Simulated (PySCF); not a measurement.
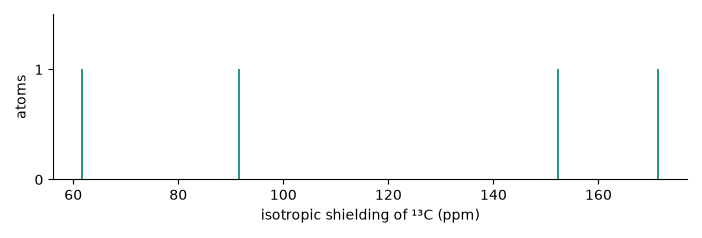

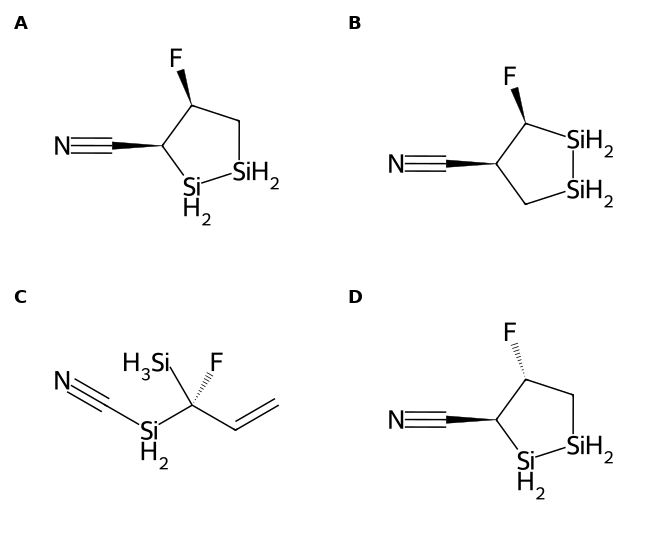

The sticks are computed shieldings of one of the molecules, for one fixed geometry (GFN2-xTB) with near-equal lines merged to their mean. Low shielding means a high chemical shift. Method: GIAO PBE0/pcSseg-1 NMR shielding, non-relativistic, gas phase (PySCF 2.14.0).

**Match the spectrum to a structure.**

B, `N#C[C@@H]1C[SiH2][SiH2][C@@H]1F`. Its 4 C atoms give lines at 61.7, 91.6, 152.2, 171.4 ppm.

The geometry is semi-empirical. Around Si such bond lengths and angles can be off by a tenth of an ångström or more and by several degrees, and values that hang on the shape move with them.

Timing: 4 timed runs behind this (PBE0/pcSseg-1 NMR shielding; inputs of 16 atoms) took 36 to 57 s of wall time each, on one thread of Intel Xeon Platinum 8488C. The hosts were shared with other jobs, which can slow a run.
